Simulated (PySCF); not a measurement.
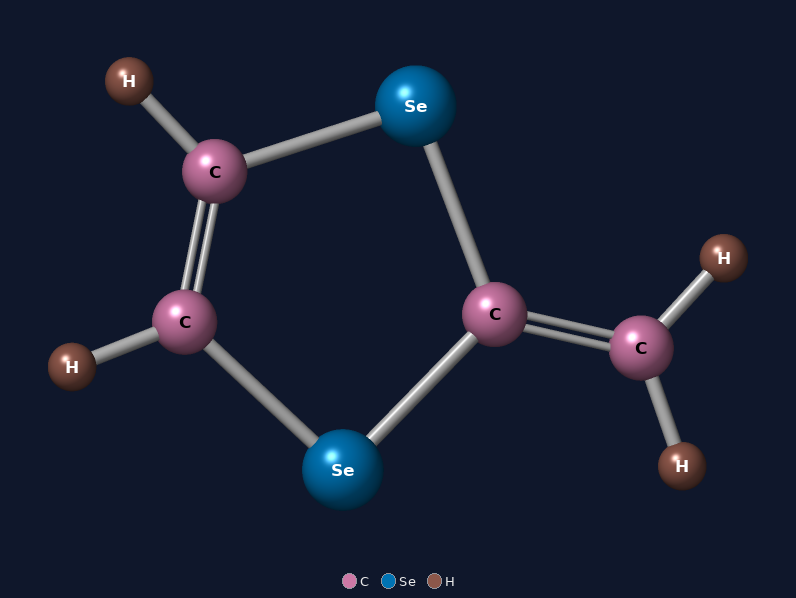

The computed structure is the end point of a GFN2-xTB optimisation. No frequency run is at hand to confirm it as a minimum. Level of theory: ωB97X-D/def2-SVPD, gas phase (PySCF 2.14.0). Excitations: vertical, linear response.

Computed properties:

The species is C₄H₄Se₂ (`C=C1[Se]C=C[Se]1`).
- dipole moment: 0.86 D
- HOMO energy (Kohn–Sham orbital): −7.28 eV
- LUMO energy (Kohn–Sham orbital): 0.79 eV
- HOMO–LUMO gap: 8.07 eV
- mean static polarisability: 98.2 bohr³
- lowest vertical singlet excitation: 3.46 eV
- its oscillator strength: 0.000
- brightest of the 8 lowest singlets: 4.83 eV
- its oscillator strength: 0.13

The geometry is semi-empirical. Around Se such bond lengths and angles can be off by a tenth of an ångström or more and by several degrees, and values that hang on the shape move with them.

Cost: the TDDFT wB97X-D/def2-SVPD run behind this (10 atoms in its input) took 26 s of wall time on one thread (processor not recorded).
